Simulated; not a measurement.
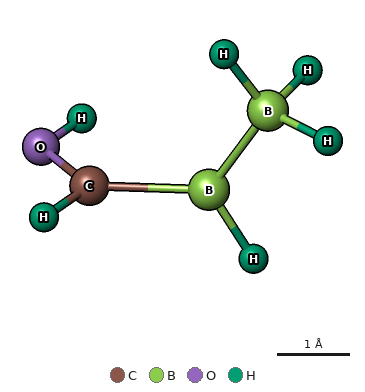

CH₆B₂O, before the relaxation. Style: ball-and-stick. Shown at a tilt.



Level of theory: RKS PBE-D4/def2-SVP.

Input
```yaml
crystal:
  periodic: [false, false, false]
  atoms:
    - {symbol: C, position_ang: [0.521343, -1.324194, 0.073351]}
    - {symbol: B, position_ang: [-0.597645, -0.109287, -0.238669]}
    - {symbol: B, position_ang: [-0.238474, 1.388469, -0.489253]}
    - {symbol: O, position_ang: [1.012384, -1.735684, 1.272599]}
    - {symbol: H, position_ang: [0.871504, 1.623481, -0.676921]}
    - {symbol: H, position_ang: [-0.531033, 1.917497, 0.489030]}
    - {symbol: H, position_ang: [-0.884840, 1.889918, -1.297499]}
    - {symbol: H, position_ang: [-1.767359, -0.398105, -0.299159]}
    - {symbol: H, position_ang: [0.914117, -1.859845, -0.752728]}
    - {symbol: H, position_ang: [0.657619, -1.258413, 2.026235]}
basis:
  gaussian: {orbitals: def2-SVP}
hamiltonian: {xc: pbe, dispersion: d4}
relax: {f_tol: 0.03, max_steps: 250}
```

Run as
```bash
dft run in.yaml --threads 2 --pin off --events-out ev --progress --plain --max-ram 4352MiB
```

Q: Predict the outcome.

A: After 12 accepted moves (13 points after the start) the energy has fallen by 2.396 eV. The largest force component goes from 4.1 to 0.025 eV/Å. The line search rejected the trial step at point 11 of the run, counted from 0. The largest moves after the best rigid fit, 1.09 Å, are those of H6 and H10. By element the largest moves are H 1.09 Å, O 0.71 Å, B 0.35 Å, C 0.33 Å. Among the contacts that change: B2–H6 2.154 → 1.333 Å, B3–H6 1.150 → 1.421 Å, C1–B2 1.681 → 1.490 Å, B2–B3 1.560 → 1.687 Å. Among the angles between lasting bonds that change: B2–B3–H6 104.3° → 49.9°, C1–B2–B3 124.8° → 98.0°, H5–B3–H7 109.8° → 120.2°.

Final geometry:

```xyz
10

C     0.2359   -1.1544    0.0969
B    -0.8890   -0.2104   -0.1579
B     0.0290    1.1672   -0.4803
O     1.2238   -1.1217    0.9878
H     1.1495    1.3368   -0.0377
H    -0.8392    0.8799    0.6069
H    -0.4834    2.0114   -1.1890
H    -1.9490   -0.4223   -0.6978
H     0.4020   -1.9920   -0.6112
H     1.0780   -0.3607    1.5894
```

After the run, drawn alike:

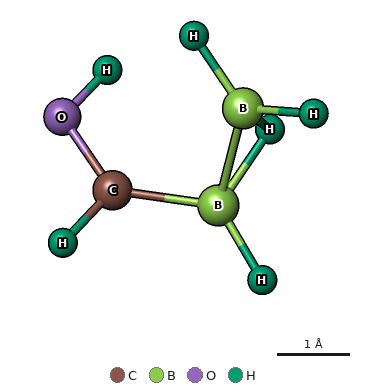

The run behind this (10 atoms in its input) took 19 s (wall time) on 2 threads of Arm Neoverse V1. The host was shared with other jobs. The program was a development build.
